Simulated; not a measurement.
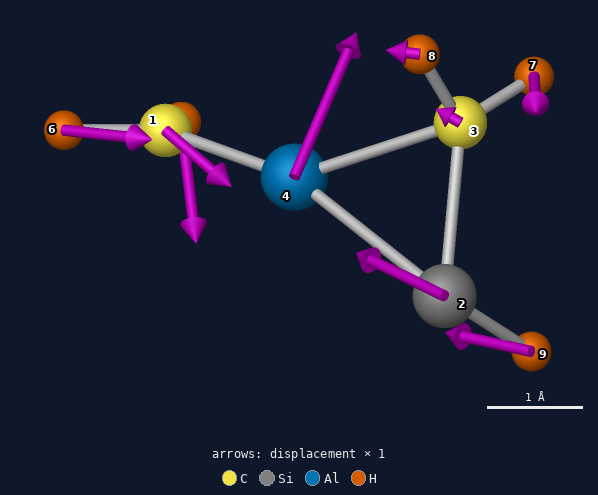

A relaxation of C2H5AlSi. The starting structure is drawn; purple arrows show the displacements, at their true length. The two geometries are superimposed by the best rigid fit.

A ball-and-stick model, seen at a tilt.



All numbers below come from RKS PBE0-D4/def2-TZVP. Settings: force threshold 0.005 eV/Å; at most 200 steps.

> What did the optimiser do to the structure, and how much energy did it gain?

The Al atom moves most after the best rigid fit: 1.85 Å. By element the largest moves are Al 1.85 Å, H 1.47 Å, Si 1.45 Å, C 1.01 Å. Some distances before and after: C–Si 4.237 → 1.824 Å, Al–C 1.833 → 2.100 Å, Al–Si 2.441 → 2.609 Å, C–Si 1.880 → 1.824 Å. New bonds form, among them: C–Si (4.24 → 1.82 Å). Among the angles between lasting bonds that change: C–Al–Si 164.7° → 43.9°, C–Al–C 146.5° → 84.5°, Al–C–H 124.2° → 98.4°. After 32 accepted moves (34 points after the start) the energy has fallen by 2.188 eV. Largest force component: 0.55 eV/Å at the start, 0.0027 eV/Å at the end. The line search rejected the trial steps at points 16, 32 of the run, counted from 0.

Run time: the PBE0-D4/def2-TZVP run behind this (9 atoms in its input) took 2.3 min (wall time) on 2 threads of Arm Neoverse V2. Launch command: `dft run in.yaml --threads 2 --pin off --events-out ev --progress --plain --max-ram 4352MiB`. The host was shared, so the time is rough. The program was a development build.
